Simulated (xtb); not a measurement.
**Molecular dynamics, with input and output: B2SiH5F (part 1 of 3)**

- system: B2SiH5F, SMILES BB(F)[SiH3]
- method: GFN0-xTB (xtb 6.7.1)

The geometry was optimised with GFN2-xTB.

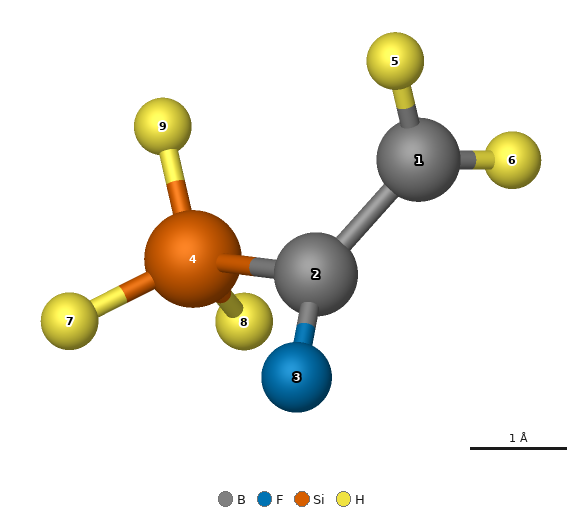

**Figure 1.** The starting structure (ball-and-stick view, seen at a tilt; atoms are numbered from 1 in the order of the input). Bond lengths as drawn: B–B 1.60 Å, B–F 1.33 Å, B–H 1.17 Å, B–Si 2.01 Å and H–Si 1.47 Å.

### Input file (mol.sdf)
```

     RDKit          3D

  9  8  0  0  0  0  0  0  0  0999 V2000
   -0.2105    1.2788   -1.1240 B   0  0  0  0  0  0  0  0  0  0  0  0
    0.5592   -0.0755   -0.7395 B   0  0  0  0  0  0  0  0  0  0  0  0
    1.4955   -0.7930   -1.3539 F   0  0  0  0  0  0  0  0  0  0  0  0
   -0.0310   -0.8410    1.0238 Si  0  0  0  0  0  4  0  0  0  0  0  0
    0.1403    2.3274   -0.7292 H   0  0  0  0  0  0  0  0  0  0  0  0
   -1.2718    1.2761   -1.6251 H   0  0  0  0  0  0  0  0  0  0  0  0
    1.0311   -1.6346    1.6580 H   0  0  0  0  0  0  0  0  0  0  0  0
   -1.1803   -1.7440    0.8553 H   0  0  0  0  0  0  0  0  0  0  0  0
   -0.4442    0.1596    2.0175 H   0  0  0  0  0  0  0  0  0  0  0  0
  2  1  1  0
  3  2  1  0
  4  2  1  0
  5  1  1  0
  6  1  1  0
  7  4  1  0
  8  4  1  0
  9  4  1  0
M  END
$$$$
```

### File input.inp
```
$chrg 0
$spin 0
$md
   temp=100
   time=0.1
   step=4
   dump=8
   hmass=4
   shake=2
   nvt=false
   sccacc=5
$opt
   hlow=0.005
   microcycle=5
   exact rf
$end
```

Launch command:
```bash
xtb mol.sdf --input input.inp --omd --gfn0 > mol.out
```

### Output
```
* xtb version 6.7.1
   ID    Z sym.   atoms
    1    5 B      1, 2
    2    9 F      3
    3   14 Si     4
    4    1 H      5-9

           -------------------------------------------------
          |                Calculation Setup                |
           -------------------------------------------------

          program call               : xtb mol.sdf --input input.inp --omd --gfn0
          coordinate file            : mol.sdf
          omp threads                :                     1

########################################################################
[WARNING] Please study the warnings concerning your input carefully
-1- prog_main_parseArguments: The use of '--gfn0' is discouraged, please use '--gfn 0' next time
########################################################################

           -------------------------------------------------
          |                 G F N 0 - x T B                 |
           -------------------------------------------------

      * Hamiltonian:
        H0-scaling (s, p, d)           2.000000    2.486800    2.270000
        zeta-weighting                 1.000000
      * Dispersion:
        s8                             2.850000
        a1                             0.800000
        a2                             4.600000
        s9                             0.000000
      * Repulsion:
        kExp                           1.500000
        rExp                           1.000000
      * Coulomb:
        alpha                          0.000000
        third order                    atomic
        anisotropic                    false
      * Polar bond correction:
        rad-shift                      0.053700
        strength                      -0.012900
        en-exp                         3.484700
        en-scale                       0.509700

          ...................................................
          :                      SETUP                      :
          :.................................................:
          :  # basis functions                  32          :
          :  # atomic orbitals                  31          :
          :  # shells                           19          :
          :  # electrons                        22          :
          :  electronic temp.          300.0000000     K    :
          :  accuracy                    1.0000000          :
          :  -> integral cutoff          0.2500000E+02      :
          :  -> integral neglect         0.1000000E-07      :
          ...................................................
  Checking positiv definite overlap ...  done.

         #    Occupation            Energy/Eh            Energy/eV
      -------------------------------------------------------------
         1        2.0000           -0.8123032             -22.1039
       ...           ...                  ...                  ...
         5        2.0000           -0.4735470             -12.8859
         6        2.0000           -0.4733372             -12.8802
         7        2.0000           -0.4694190             -12.7735
         8        2.0000           -0.4504581             -12.2576
         9        2.0000           -0.4485336             -12.2052
        10        2.0000           -0.4211168             -11.4592
        11        2.0000           -0.3676253             -10.0036 (HOMO)
        12                         -0.2757881              -7.5046 (LUMO)
        13                         -0.2662391              -7.2447
        14                         -0.2286689              -6.2224
        15                         -0.2059992              -5.6055
        16                         -0.1863058              -5.0696
       ...                                ...                  ...
        31                          0.8228860              22.3919
      -------------------------------------------------------------
                  HL-Gap            0.0918372 Eh            2.4990 eV
             Fermi-level            0.0000000 Eh            0.0000 eV

 EHT (total)                   0 d,  0 h,  0 min,  0.002 sec
 EHT setup                      ...        0 min,  0.000 sec (  2.795%)
 Coordination number            ...        0 min,  0.000 sec (  1.313%)
 EEQ model density              ...        0 min,  0.000 sec (  1.527%)
 D4 Dispersion                  ...        0 min,  0.000 sec (  4.391%)
 Integral evaluation            ...        0 min,  0.000 sec ( 29.163%)
 Cholesky factorization         ...        0 min,  0.000 sec (  0.891%)
 Zeroth order Hamiltonian       ...        0 min,  0.000 sec ( 11.855%)
 Gradient calculation           ...        0 min,  0.001 sec ( 43.718%)

         :::::::::::::::::::::::::::::::::::::::::::::::::::::
         ::                     SUMMARY                     ::
         :::::::::::::::::::::::::::::::::::::::::::::::::::::
         :: total energy             -11.072063408057 Eh    ::
         :: gradient norm              0.047937232172 Eh/a0 ::
         :: HOMO-LUMO gap              2.499017666359 eV    ::
         ::.................................................::
         :: H0 energy                -11.111115736697 Eh    ::
         :: repulsion energy           0.111468928319 Eh    ::
         :: electrostat energy        -0.060776629621 Eh    ::
         :: -> Gsolv                   0.000000000000 Eh    ::
         ::    -> Gsasa                0.000000000000 Eh    ::
         ::    -> Gshift               0.000000000000 Eh    ::
         :: dispersion energy         -0.001736823304 Eh    ::
         :: short-range corr.         -0.009903146754 Eh    ::
         :: add. restraining           0.000000000000 Eh    ::
         :: total charge              -0.000000000000 e     ::
         :::::::::::::::::::::::::::::::::::::::::::::::::::::

      -----------------------------------------------------------
     |                   =====================                   |
     |                        A N C O P T                        |
     |                   =====================                   |
     |               Approximate Normal Coordinate               |
     |                Rational Function Optimizer                |
      -----------------------------------------------------------
      -----------------------------------------------------------
     |                   =====================                   |
     |                        A N C O P T                        |
     |                   =====================                   |
     |               Approximate Normal Coordinate               |
     |                Rational Function Optimizer                |
      -----------------------------------------------------------

          ...................................................
          :                      SETUP                      :
          :.................................................:
          :   optimization level             loose          :
          :   max. optcycles                   200          :
          :   ANC micro-cycles                   5          :
          :   degrees of freedom                21          :
          :.................................................:
          :   RF solver                   davidson          :
          :   write xtbopt.log                true          :
          :   linear?                        false          :
          :   energy convergence         0.5000000E-04 Eh   :
          :   grad. convergence          0.4000000E-02 Eh/α :
          :   maxmium RF displ.          1.0000000          :
          :   Hlow (freq-cutoff)         0.5000000E-02      :
          :   Hmax (freq-cutoff)         5.0000000          :
          :   S6 in model hess.         20.0000000          :
          ...................................................

generating ANC from exact Hessian ...
Using Lindh-Hessian (1995)
 Shifting diagonal of input Hessian by    4.5094400832377040E-003
 Lowest  eigenvalues of input Hessian
    0.000000    0.000000    0.000000    0.000000    0.000000    0.000000
    0.005000    0.005673    0.007212    0.013041    0.013677    0.021012
    0.022404    0.023931    0.027008    0.031653    0.063868    0.067097
 Highest eigenvalues
    0.523123    0.560310    0.567769    0.824183    0.828190    1.519059

........................................................................
.............................. CYCLE    1 ..............................
........................................................................
     Diagonalization            ...        0 min,  0.000 sec
 * total energy  :   -11.0720634 Eh     change        0.0000000E+00 Eh
   gradient norm :     0.0479372 Eh/α   predicted     0.0000000E+00 (   0.00%)
   displ. norm   :     0.1676717 α      lambda       -0.3068154E-02
   maximum displ.:     0.1170100 α      in ANC's #11, #8, #3, ...

........................................................................
.............................. CYCLE    2 ..............................
........................................................................
     Diagonalization            ...        0 min,  0.000 sec
 * total energy  :   -11.0737019 Eh     change       -0.1638536E-02 Eh
   gradient norm :     0.0203381 Eh/α   predicted    -0.1577203E-02 (  -3.74%)
   displ. norm   :     0.2278378 α      lambda       -0.1886404E-02
   maximum displ.:     0.1323093 α      in ANC's #8, #5, #10, ...

........................................................................
.............................. CYCLE    3 ..............................
........................................................................
     Diagonalization            ...        0 min,  0.000 sec
 * total energy  :   -11.0739375 Eh     change       -0.2355892E-03 Eh
   gradient norm :     0.0182945 Eh/α   predicted    -0.9921626E-03 ( 321.14%)
   displ. norm   :     0.0993058 α      lambda       -0.7939761E-03
   maximum displ.:     0.0554022 α      in ANC's #8, #10, #5, ...

........................................................................
.............................. CYCLE    4 ..............................
........................................................................
     Diagonalization            ...        0 min,  0.000 sec
 * total energy  :   -11.0743531 Eh     change       -0.4155830E-03 Eh
   gradient norm :     0.0033564 Eh/α   predicted    -0.4009034E-03 (  -3.53%)
   displ. norm   :     0.0579131 α      lambda       -0.6099437E-04
   maximum displ.:     0.0541109 α      in ANC's #3, #13, #5, ...

........................................................................
.............................. CYCLE    5 ..............................
........................................................................
     Diagonalization            ...        0 min,  0.000 sec
 * total energy  :   -11.0744057 Eh     change       -0.5260541E-04 Eh
   gradient norm :     0.0021194 Eh/α   predicted    -0.3060009E-04 ( -41.83%)
   displ. norm   :     0.1242722 α      lambda       -0.1012967E-03
   maximum displ.:     0.1130399 α      in ANC's #3, #5, #13, ...
 * RMSD in coord.:     0.1066440 α      energy gain  -0.2342314E-02 Eh

generating ANC from exact Hessian ...
Using Lindh-Hessian (1995)
 Shifting diagonal of input Hessian by    4.2200839609123145E-003
 Lowest  eigenvalues of input Hessian
    0.000000    0.000000    0.000000    0.000000    0.000000    0.000000
    0.005000    0.005642    0.007431    0.013177    0.014659    0.020495
    0.024157    0.025964    0.029446    0.035188    0.064527    0.069141
 Highest eigenvalues
    0.543434    0.590933    0.598616    0.801290    0.892352    1.413664

........................................................................
.............................. CYCLE    6 ..............................
........................................................................
     Diagonalization            ...        0 min,  0.000 sec
 * total energy  :   -11.0744741 Eh     change       -0.6835135E-04 Eh
   gradient norm :     0.0010212 Eh/α   predicted     0.0000000E+00 (-100.00%)
   displ. norm   :     0.0723386 α      lambda       -0.2197409E-04
   maximum displ.:     0.0694845 α      in ANC's #3, #5, #10, ...

........................................................................
.............................. CYCLE    7 ..............................
........................................................................
     Diagonalization            ...        0 min,  0.000 sec
 * total energy  :   -11.0744775 Eh     change       -0.3409895E-05 Eh
   gradient norm :     0.0019594 Eh/α   predicted    -0.1101240E-04 ( 222.95%)
   displ. norm   :     0.0404820 α      lambda       -0.2491308E-04
   maximum displ.:     0.0299083 α      in ANC's #3, #8, #11, ...

   *** GEOMETRY OPTIMIZATION CONVERGED AFTER 7 ITERATIONS ***

------------------------------------------------------------------------
 total energy gain   :        -0.0024141 Eh       -1.5149 kcal/mol
 total RMSD          :         0.1245377 a0        0.0659 Å
 total power (kW/mol):        -0.9054505 (step) -567.8575 (real)
------------------------------------------------------------------------

 ANCopt (total)                0 d,  0 h,  0 min,  0.011 sec
 optimizer setup                ...        0 min,  0.000 sec (  0.481%)
 model hessian                  ...        0 min,  0.001 sec (  5.439%)
 ANC generation                 ...        0 min,  0.000 sec (  1.526%)
 coordinate transformation      ...        0 min,  0.000 sec (  0.191%)
 single point calculation       ...        0 min,  0.010 sec ( 86.670%)
 optimization log               ...        0 min,  0.000 sec (  1.729%)
 hessian update                 ...        0 min,  0.000 sec (  0.136%)
 rational function              ...        0 min,  0.000 sec (  2.278%)

================
 final structure:
================
 xtb: 6.7.1

  9  8  0     0  0            999 V2000
   -0.1986    1.2807   -1.1459 B   0  0  0  0  0  0  0  0  0  0  0  0
    0.4909   -0.0448   -0.6755 B   0  0  0  0  0  0  0  0  0  0  0  0
    1.4533   -0.7106   -1.3673 F   0  0  0  0  0  0  0  0  0  0  0  0
   -0.0305   -0.8775    1.0505 Si  0  0  0  0  0  4  0  0  0  0  0  0
    0.1795    2.3420   -0.7769 H   0  0  0  0  0  0  0  0  0  0  0  0
   -1.2421    1.2808   -1.7079 H   0  0  0  0  0  0  0  0  0  0  0  0
    1.0330   -1.6609    1.6665 H   0  0  0  0  0  0  0  0  0  0  0  0
   -1.1692   -1.7750    0.8994 H   0  0  0  0  0  0  0  0  0  0  0  0
   -0.4279    0.1192    2.0399 H   0  0  0  0  0  0  0  0  0  0  0  0
  2  1  1  0  0  0  0
  3  2  1  0  0  0  0
  4  2  1  0  0  0  0
  5  1  1  0  0  0  0
  6  1  1  0  0  0  0
  7  4  1  0  0  0  0
  8  4  1  0  0  0  0
  9  4  1  0  0  0  0
M  END
$$$$

 Bond Distances (Angstroems)
 ---------------------------
B1-B2=1.5664         B1-H5=1.1855         B1-H6=1.1852         B2-B1=1.5664         B2-F3=1.3595         B2-Si4=1.9860
F3-B2=1.3595         Si4-B2=1.9860        Si4-H7=1.4575        Si4-H8=1.4577        Si4-H9=1.4595        H5-B1=1.1855
H6-B1=1.1852         H7-Si4=1.4575        H8-Si4=1.4577        H9-Si4=1.4595
 B  H  Rav=1.1854 sigma=0.0001  Rmin=1.1852  Rmax=1.1855     2
 B  B  Rav=1.5664 sigma=0.0000  Rmin=1.5664  Rmax=1.5664     1
 F  B  Rav=1.3595 sigma=0.0000  Rmin=1.3595  Rmax=1.3595     1
 Si H  Rav=1.4583 sigma=0.0009  Rmin=1.4575  Rmax=1.4595     3
 Si B  Rav=1.9860 sigma=0.0000  Rmin=1.9860  Rmax=1.9860     1

 selected bond angles (degree)
```

The xtb run behind this (9 atoms in its input) took 0.08 s on one thread of Intel Xeon Platinum 8559C (Emerald Rapids). The host was shared, so the time is rough.
